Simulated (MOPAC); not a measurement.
# Run report: Si$_{2}$H$_{2}$ClF$_{3}$, frequency calculation (part 1 of 2)

The run: frequency calculation of Si$_{2}$H$_{2}$ClF$_{3}$. Method and program: PM6-D3H4, closed shell, dispersion D3H4 (MOPAC 23.2.5).

The geometry was optimised with PM6-D3H4.

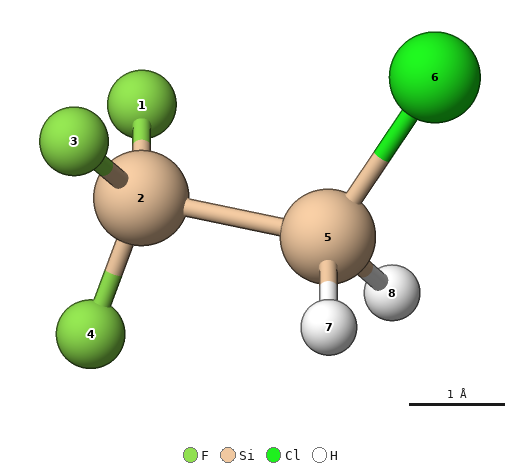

Figure 1. The structure as given in the input (ball-and-stick view, seen at a tilt; atoms are numbered from 1 in the order of the input).

Results in brief:

```tsv
quantity	value
outcome	converged
heat of formation	−323.74 kcal/mol
basis functions	41
zero-point energy	0.025049 hartree
wavenumbers, lowest and highest	39 and 2119 cm⁻¹
hardware	1 thread of Arm Neoverse N1, 16 GiB of memory available, shared host
peak memory	0.089 GiB
```

MOPAC's energies along a path are heats of formation.

Input (mol.mop):
```
FORCE THERMO PM6-D3H4 AUX(PRECISION=6) T=10M THREADS=1
ClF3H2Si2
F[Si](F)(F)[SiH2]Cl
F -0.050198 1 -1.447223 1 1.651481 1
Si 0.675069 1 -0.864347 1 0.389983 1
F 2.076273 1 -0.244373 1 0.720629 1
F 0.729002 1 -1.886103 1 -0.807383 1
Si -0.515957 1 0.631401 1 -0.395844 1
Cl -0.864199 1 2.251306 1 0.900811 1
H 0.145974 1 1.175831 1 -1.608227 1
H -1.839394 1 0.051259 1 -0.737037 1
```

Launch command:
```bash
mopac mol.mop
```

What the program printed:
```
MOPAC v23.2.5
PM6-D3H4 CALCULATION RESULTS

 *  PM6-D3H4   - CORRECT DISPERSION AND HYDROGEN BOND TERMS USING THE D3H4 METHOD
 *  FORCE      - FORCE CALCULATION SPECIFIED
 *  THREADS=1  - MULTI-THREADING NOT USED
 *  AUX        - OUTPUT AUXILIARY INFORMATION
 *  THERMO     - THERMODYNAMIC QUANTITIES TO BE CALCULATED
FORCE THERMO PM6-D3H4 AUX(PRECISION=6) T=10M THREADS=1
 ClF3H2Si2
 F[Si](F)(F)[SiH2]Cl
   ATOM   CHEMICAL          X               Y               Z
  NUMBER   SYMBOL      (ANGSTROMS)     (ANGSTROMS)     (ANGSTROMS)

     1       F         -0.05019800  *  -1.44722300  *   1.65148100  *
     2      Si          0.67506900  *  -0.86434700  *   0.38998300  *
     3       F          2.07627300  *  -0.24437300  *   0.72062900  *
     4       F          0.72900200  *  -1.88610300  *  -0.80738300  *
     5      Si         -0.51595700  *   0.63140100  *  -0.39584400  *
     6      Cl         -0.86419900  *   2.25130600  *   0.90081100  *
     7       H          0.14597400  *   1.17583100  *  -1.60822700  *
     8       H         -1.83939400  *   0.05125900  *  -0.73703700  *

          CARTESIAN COORDINATES

    NO.       ATOM           X           Y           Z

     1         F         -0.0502     -1.4472      1.6515
     2        Si          0.6751     -0.8643      0.3900
     3         F          2.0763     -0.2444      0.7206
     4         F          0.7290     -1.8861     -0.8074
     5        Si         -0.5160      0.6314     -0.3958
     6        Cl         -0.8642      2.2513      0.9008
     7         H          0.1460      1.1758     -1.6082
     8         H         -1.8394      0.0513     -0.7370

           Empirical Formula: H2 F3 Si2 Cl  =     8 atoms

      MOLECULAR POINT GROUP   :   Cs

      RHF CALCULATION, NO. OF DOUBLY OCCUPIED LEVELS = 19

          HEAT OF FORMATION =    -323.739814 KCALS/MOLE

          CARTESIAN COORDINATE DERIVATIVES

   NUMBER  ATOM         X            Y            Z

     1       F      0.003171    -0.003309    -0.002716
     2      Si      0.000620    -0.000976    -0.001081
     3       F     -0.002492    -0.000287     0.006135
     4       F     -0.000948     0.003027    -0.000214
     5      Si      0.000944    -0.002547    -0.003052
     6      Cl      0.003679    -0.001657     0.001038
     7       H     -0.006629    -0.003318    -0.006363
     8       H      0.001655     0.009065     0.006254

 DIPOLE           X         Y         Z       TOTAL
 POINT-CHG.     1.533    -2.319    -0.177     2.786
 HYBRID        -0.688     1.040     0.426     1.318
 SUM            0.846    -1.279     0.249     1.553

          GRADIENT NORM =   0.01840

          TIME FOR SCF CALCULATION =    0.02

          TIME FOR DERIVATIVES     =    0.01

          MOLECULAR WEIGHT =  150.64

          ROTATIONAL CONSTANTS IN CM(-1)

          A =    0.10589516   B =    0.03665197   C =    0.03488322

           PRINCIPAL MOMENTS OF INERTIA IN UNITS OF 10**(-40)*GRAM-CM**2

          A =      264.3440   B =      763.7448   C =      802.4705

          ORIENTATION OF MOLECULE IN FORCE CALCULATION

    NO.       ATOM         X         Y         Z

     1          F      -1.6658    0.1489    1.0271
     2         Si      -0.0983    0.1489    1.0271
     3          F       0.5145    1.5917    1.0271
     4          F       0.5104   -0.7706    2.1517
     5         Si       0.5393   -0.8159   -0.6863
     6         Cl      -0.0630    0.0950   -2.4848
     7          H       2.0237   -0.8473   -0.6875
     8          H      -0.0142   -2.1936   -0.6865

    FIRST DERIVATIVES WILL BE USED IN THE CALCULATION OF SECOND DERIVATIVES

          ESTIMATED TIME TO COMPLETE CALCULATION =        1.12 SECONDS

    FOR POINT-GROUP Cs   THERE ARE   2 UNIQUE SYMMETRY FUNCTIONS.

 STEP:   1 TIME =     0.02 SECS, INTEGRAL =      0.02 TIME LEFT:    599.96
 STEP:   2 TIME =     0.02 SECS, INTEGRAL =      0.03 TIME LEFT:    599.95
 STEP:   3 TIME =     0.02 SECS, INTEGRAL =      0.05 TIME LEFT:    599.92
 STEP:   4 TIME =     0.02 SECS, INTEGRAL =      0.07 TIME LEFT:    599.91
 STEP:   5 TIME =     0.02 SECS, INTEGRAL =      0.09 TIME LEFT:    599.89
 STEP:   6 TIME =     0.02 SECS, INTEGRAL =      0.11 TIME LEFT:    599.87
 STEP:   7                       INTEGRAL =      0.11 TIME LEFT:    599.87
 STEP:   8                       INTEGRAL =      0.11 TIME LEFT:    599.87
 STEP:   9                       INTEGRAL =      0.11 TIME LEFT:    599.87
 STEP:  10 TIME =     0.02 SECS, INTEGRAL =      0.12 TIME LEFT:    599.85
 STEP:  11 TIME =     0.02 SECS, INTEGRAL =      0.15 TIME LEFT:    599.83
 STEP:  12 TIME =     0.02 SECS, INTEGRAL =      0.16 TIME LEFT:    599.81
 STEP:  13 TIME =     0.02 SECS, INTEGRAL =      0.18 TIME LEFT:    599.80
 STEP:  14 TIME =     0.02 SECS, INTEGRAL =      0.20 TIME LEFT:    599.77
 STEP:  15 TIME =     0.02 SECS, INTEGRAL =      0.22 TIME LEFT:    599.76
 STEP:  16 TIME =     0.02 SECS, INTEGRAL =      0.23 TIME LEFT:    599.74
 STEP:  17 TIME =     0.02 SECS, INTEGRAL =      0.26 TIME LEFT:    599.72
 STEP:  18 TIME =     0.02 SECS, INTEGRAL =      0.27 TIME LEFT:    599.70
 STEP:  19 TIME =     0.02 SECS, INTEGRAL =      0.29 TIME LEFT:    599.69
 STEP:  20 TIME =     0.02 SECS, INTEGRAL =      0.31 TIME LEFT:    599.66
 STEP:  21 TIME =     0.02 SECS, INTEGRAL =      0.33 TIME LEFT:    599.65
 STEP:  22                       INTEGRAL =      0.33 TIME LEFT:    599.65
 STEP:  23                       INTEGRAL =      0.33 TIME LEFT:    599.65
 STEP:  24                       INTEGRAL =      0.33 TIME LEFT:    599.65

(To convert to Hartree/Bohr^2, multiply by (10^(-21) x N x a0^2)/(4.184 x 627.51) =  0.0642)

           FORCE MATRIX IN MILLIDYNES/ANGSTROM

                  F  1      Si  2       F  3       F  4      Si  5      Cl  6
 ------------------------------------------------------------------------------
     F    1   3.323755
    Si    2   3.302227   8.528105
     F    3   0.147664   3.302039   3.323755
     F    4   0.147104   3.328662   0.147287   3.381351
    Si    5   0.159191   1.985235   0.159155   0.160942   6.260115
    Cl    6   0.046256   0.197985   0.046283   0.024808   1.673883   1.937611
     H    7   0.044938   0.213935   0.037663   0.038058   2.493841   0.157579
     H    8   0.037556   0.213928   0.044576   0.038181   2.493874   0.157758

                  H  7       H  8
 ------------------------------
     H    7   2.582045
     H    8   0.192360   2.582045

          HEAT OF FORMATION =    -323.739814 KCALS/MOLE

          ZERO POINT ENERGY      15.718 KCAL/MOL

           NORMAL COORDINATE ANALYSIS (Total motion = 1 Angstrom)

   Root No.       1         2         3         4         5         6         7         8

                 1 A"      1 A'      2 A"      2 A'      3 A'      3 A"      4 A'      5 A'

                  39.2      73.7     126.7     155.3     206.4     209.8     226.9     429.4

           1   -0.0116    0.0233   -0.0355    0.0254   -0.0683   -0.1158    0.0215    0.0702
           2   -0.0435   -0.0501    0.0402   -0.0856   -0.2063    0.0955    0.0054    0.0068
           3    0.0929   -0.1501    0.1227    0.0412   -0.0083   -0.0662   -0.1306    0.0162
           4   -0.0109    0.0240   -0.0368    0.0241   -0.0571   -0.0981    0.0132    0.0367
           5   -0.0072   -0.0363   -0.0243   -0.0364    0.0864   -0.0648   -0.0200   -0.0556
           6    0.0000   -0.0259    0.0000    0.0421   -0.0171    0.0000    0.1142   -0.0974
           7   -0.0446    0.0370    0.0230    0.0689    0.2165    0.0425   -0.0134   -0.0337
           8    0.0064   -0.0411   -0.0484   -0.0569   -0.0181   -0.1439   -0.0177   -0.0620
           9   -0.0928   -0.1501   -0.1227    0.0412   -0.0084    0.0662   -0.1307    0.0163
          10    0.0686   -0.0566   -0.0457   -0.0780   -0.0231    0.1914    0.0699   -0.0326
          11    0.0453    0.0857   -0.0302    0.1180    0.0349    0.1265   -0.1057    0.0492
          12   -0.0000    0.1107   -0.0000    0.2220   -0.0983   -0.0000    0.0413   -0.0022
          13   -0.0866    0.0493    0.0587   -0.0305   -0.0357    0.0054   -0.0722   -0.0916
          14   -0.0572   -0.0746    0.0388    0.0460    0.0541    0.0036    0.1093    0.1386
          15    0.0000    0.0024   -0.0000   -0.0696    0.0578    0.0000    0.0629   -0.0876
          16    0.0802   -0.0629    0.0044   -0.0019    0.0085    0.0059    0.0094    0.0465
          17    0.0530    0.0952    0.0029    0.0029   -0.0128    0.0039   -0.0142   -0.0704
          18   -0.0000    0.1234    0.0000   -0.1348    0.0238   -0.0000   -0.0257    0.1314
          19   -0.0901    0.0471    0.0658   -0.0299   -0.0360    0.0091   -0.0718   -0.0922
          20   -0.2292   -0.0822    0.2594    0.0465    0.0566    0.1482    0.1230    0.1383
          21    0.0380   -0.0568    0.0782   -0.1152    0.0984    0.0471    0.0596   -0.0168
          22   -0.2462    0.0571    0.2644   -0.0312   -0.0379    0.1399   -0.0849   -0.0912
          23    0.0071   -0.0756   -0.0412    0.0457    0.0553   -0.0497    0.1143    0.1391
          24   -0.0380   -0.0568   -0.0783   -0.1152    0.0984   -0.0471    0.0597   -0.0168

   Root No.       9        10        11        12        13        14        15        16

                 4 A"      6 A'      5 A"      7 A'      8 A'      6 A"      9 A'     10 A'

                 434.9     492.0     568.2     611.4     746.2     783.6     792.4     879.0

           1    0.0267    0.0899    0.0165    0.1222    0.0369   -0.1684    0.0408   -0.0004
           2   -0.0048    0.0050   -0.0014   -0.0032   -0.0042   -0.0063   -0.0032    0.0000
           3   -0.0114    0.0109   -0.0053   -0.0060   -0.0011   -0.0012    0.0037   -0.0001
           4    0.0046    0.0233   -0.0069   -0.0354   -0.0333    0.1809   -0.0460    0.0015
           5    0.0030   -0.0353   -0.0045    0.0535    0.0505    0.1195    0.0696   -0.0022
           6   -0.0000   -0.0788    0.0000    0.1232   -0.0078   -0.0000   -0.0570    0.0054
           7    0.0060   -0.0398    0.0052   -0.0449   -0.0106   -0.0718   -0.0130    0.0001
           8    0.0265   -0.0808    0.0158   -0.1137   -0.0356   -0.1524   -0.0388    0.0004
           9    0.0114    0.0109    0.0053   -0.0059   -0.0011    0.0013    0.0037   -0.0001
          10    0.0002   -0.0318    0.0033   -0.0514    0.0193   -0.0092    0.0359   -0.0029
          11    0.0002    0.0480    0.0022    0.0778   -0.0292   -0.0061   -0.0544    0.0044
          12    0.0000   -0.0380   -0.0000   -0.1137    0.0368    0.0000    0.0657   -0.0044
          13   -0.0530   -0.0101    0.0043    0.0113    0.0049   -0.0141    0.0017    0.0164
          14   -0.0350    0.0153    0.0028   -0.0172   -0.0075   -0.0093   -0.0026   -0.0249
          15    0.0000    0.1394   -0.0000   -0.0310   -0.0450    0.0000    0.0293   -0.0067
          16    0.0110   -0.0197   -0.0096    0.0041   -0.0030   -0.0007    0.0026   -0.0005
          17    0.0072    0.0299   -0.0064   -0.0061    0.0046   -0.0005   -0.0039    0.0007
          18   -0.0000   -0.0522    0.0000    0.0061    0.0017   -0.0000    0.0020    0.0008
          19   -0.0352   -0.0008    0.0046    0.0074    0.0006   -0.0056    0.0051    0.0237
          20    0.4231    0.0221   -0.0736   -0.0360   -0.0416    0.0960    0.0658    0.4743
          21    0.0638    0.2271    0.4623   -0.2080    0.3789    0.1853   -0.3385    0.0477
          22    0.3754   -0.0201   -0.0660    0.0300    0.0380    0.0860   -0.0626   -0.4456
          23   -0.1983    0.0095    0.0330   -0.0209   -0.0168   -0.0428    0.0210    0.1642
          24   -0.0638    0.2271   -0.4623   -0.2080    0.3789   -0.1853   -0.3385    0.0477

   Root No.      17        18

                11 A'      7 A"

                2100.9    2118.9

           1   -0.0002    0.0001
           2   -0.0001   -0.0000
           3   -0.0002   -0.0001
           4   -0.0003   -0.0004
           5    0.0004   -0.0002
           6    0.0008    0.0000
           7    0.0002    0.0000
           8    0.0001    0.0001
           9   -0.0002    0.0001
          10    0.0001    0.0001
          11   -0.0001    0.0000
          12    0.0001   -0.0000
          13   -0.0108   -0.0232
          14    0.0163   -0.0153
          15   -0.0014    0.0000
          16    0.0001   -0.0002
          17   -0.0001   -0.0001
          18    0.0005    0.0000
          19    0.4890    0.4854
          20   -0.0079   -0.0172
          21    0.0017   -0.0035
          22   -0.1846    0.1746
          23   -0.4529    0.4532
          24    0.0018    0.0034

           MASS-WEIGHTED COORDINATE ANALYSIS (NORMAL COORDINATES)

   Root No.       1         2         3         4         5         6         7         8

                 1 A"      1 A'      2 A"      2 A'      3 A'      3 A"      4 A'      5 A'

                  39.2      73.7     126.7     155.3     206.4     209.8     226.9     429.4

           1   -0.0444    0.0614   -0.1481    0.0674   -0.1848   -0.3216    0.0653    0.1910
           2   -0.1667   -0.1321    0.1677   -0.2278   -0.5586    0.2654    0.0163    0.0184
           3    0.3559   -0.3961    0.5124    0.1096   -0.0225   -0.1838   -0.3966    0.0442
           4   -0.0510    0.0769   -0.1866    0.0779   -0.1878   -0.3312    0.0489    0.1215
           5   -0.0338   -0.1164   -0.1233   -0.1178    0.2843   -0.2188   -0.0738   -0.1840
           6    0.0000   -0.0831    0.0000    0.1361   -0.0563    0.0000    0.4213   -0.3222
           7   -0.1708    0.0975    0.0961    0.1833    0.5863    0.1180   -0.0406   -0.0916
           8    0.0244   -0.1084   -0.2021   -0.1514   -0.0491   -0.3999   -0.0537   -0.1686
           9   -0.3558   -0.3962   -0.5124    0.1096   -0.0226    0.1838   -0.3966    0.0442
          10    0.2630   -0.1494   -0.1910   -0.2073   -0.0624    0.5317    0.2121   -0.0885
          11    0.1737    0.2262   -0.1263    0.3139    0.0945    0.3513   -0.3209    0.1338
          12   -0.0001    0.2922   -0.0000    0.5903   -0.2662   -0.0001    0.1255   -0.0061
          13   -0.4036    0.1580    0.2980   -0.0985   -0.1175    0.0183   -0.2665   -0.3029
          14   -0.2667   -0.2393    0.1969    0.1489    0.1779    0.0120    0.4034    0.4583
          15    0.0000    0.0078   -0.0001   -0.2250    0.1903    0.0000    0.2320   -0.2898
          16    0.4198   -0.2268    0.0252   -0.0071    0.0314    0.0224    0.0388    0.1729
          17    0.2775    0.3432    0.0168    0.0106   -0.0474    0.0147   -0.0590   -0.2615
          18   -0.0001    0.4448    0.0000   -0.4896    0.0880   -0.0000   -0.1067    0.4881
          19   -0.0795    0.0286    0.0633   -0.0183   -0.0225    0.0058   -0.0502   -0.0578
          20   -0.2024   -0.0500    0.2495    0.0285    0.0353    0.0948    0.0860    0.0866
          21    0.0336   -0.0345    0.0753   -0.0706    0.0613    0.0301    0.0417   -0.0105
          22   -0.2174    0.0347    0.2543   -0.0191   -0.0236    0.0895   -0.0594   -0.0571
          23    0.0062   -0.0460   -0.0396    0.0280    0.0345   -0.0318    0.0799    0.0871
          24   -0.0335   -0.0345   -0.0753   -0.0706    0.0613   -0.0301    0.0417   -0.0105

   Root No.       9        10        11        12        13        14        15        16

                 4 A"      6 A'      5 A"      7 A'      8 A'      6 A"      9 A'     10 A'

                 434.9     492.0     568.2     611.4     746.2     783.6     792.4     879.0

           1    0.1609    0.3279    0.1062    0.4141    0.2149   -0.4645    0.2017   -0.0025
           2   -0.0291    0.0181   -0.0090   -0.0109   -0.0244   -0.0174   -0.0160    0.0001
           3   -0.0686    0.0396   -0.0339   -0.0202   -0.0062   -0.0034    0.0183   -0.0004
           4    0.0338    0.1033   -0.0537   -0.1457   -0.2363    0.6066   -0.2763    0.0112
           5    0.0223   -0.1563   -0.0355    0.2206    0.3576    0.4008    0.4181   -0.0170
           6   -0.0000   -0.3494    0.0000    0.5077   -0.0552   -0.0001   -0.3423    0.0409
           7    0.0363   -0.1449    0.0334   -0.1520   -0.0618   -0.1982   -0.0643    0.0009
           8    0.1594   -0.2946    0.1012   -0.3854   -0.2073   -0.4204   -0.1918    0.0023
           9    0.0685    0.0397    0.0339   -0.0201   -0.0061    0.0035    0.0183   -0.0005
          10    0.0014   -0.1159    0.0213   -0.1743    0.1125   -0.0255    0.1775   -0.0182
          11    0.0010    0.1751    0.0140    0.2635   -0.1702   -0.0168   -0.2686    0.0276
          12    0.0000   -0.1384   -0.0000   -0.3854    0.2145    0.0000    0.3245   -0.0276
          13   -0.3876   -0.0447    0.0333    0.0467    0.0349   -0.0472    0.0103    0.1247
          14   -0.2561    0.0676    0.0220   -0.0710   -0.0530   -0.0312   -0.0156   -0.1887
          15    0.0001    0.6177   -0.0000   -0.1279   -0.3190    0.0000    0.1757   -0.0509
          16    0.0900   -0.0982   -0.0843    0.0189   -0.0240   -0.0028    0.0173   -0.0042
          17    0.0594    0.1487   -0.0557   -0.0284    0.0363   -0.0019   -0.0262    0.0064
          18   -0.0000   -0.2598    0.0000    0.0283    0.0134   -0.0000    0.0138    0.0067
          19   -0.0487   -0.0007    0.0068    0.0057    0.0008   -0.0036    0.0058    0.0341
          20    0.5864    0.0186   -0.1088   -0.0281   -0.0558    0.0610    0.0748    0.6821
          21    0.0884    0.1907    0.6836   -0.1623    0.5088    0.1177   -0.3851    0.0686
          22    0.5203   -0.0169   -0.0975    0.0234    0.0511    0.0547   -0.0712   -0.6408
          23   -0.2749    0.0079    0.0488   -0.0163   -0.0225   -0.0272    0.0239    0.2362
          24   -0.0885    0.1907   -0.6836   -0.1623    0.5088   -0.1177   -0.3851    0.0687

   Root No.      17        18

                11 A'      7 A"

                2100.9    2118.9

           1   -0.0010    0.0003
           2   -0.0006   -0.0001
           3   -0.0013   -0.0004
           4   -0.0022   -0.0028
           5    0.0034   -0.0019
           6    0.0063    0.0000
           7    0.0010    0.0000
           8    0.0006    0.0003
           9   -0.0013    0.0004
          10    0.0004    0.0003
          11   -0.0006    0.0002
          12    0.0003   -0.0000
          13   -0.0812   -0.1743
          14    0.1229   -0.1152
          15   -0.0102    0.0000
          16    0.0006   -0.0013
          17   -0.0009   -0.0008
          18    0.0043    0.0000
          19    0.6992    0.6910
          20   -0.0113   -0.0245
          21    0.0024   -0.0050
          22   -0.2639    0.2486
          23   -0.6476    0.6453
          24    0.0026    0.0049

          DESCRIPTION OF VIBRATIONS

 VIBRATION          1    1A"         ATOM PAIR     ENERGY CONTRIBUTION    RADIAL
 FREQUENCY            39.22         Si5 -- Cl6         +28.9% (638.2%)      0.0%
 TRANSITION DIPOLE   0.2570         Si2 -- Si5         +25.9% (604.3%)      0.0%
 TRAVEL (Ang.)       0.5903         Si5 -- H 8         +20.2% (533.4%)     94.4%
 REDUCED MASS        4.9344         Si5 -- H 7         +20.2% (533.4%)     94.4%
 EFFECTIVE MASS    732.0217
 FORCE CONSTANT      0.0045
```

Timing: the MOPAC run behind this (8 atoms in its input) needed 0.44 s on one thread of Arm Neoverse N1. The machine was shared with other jobs, which can slow a run.
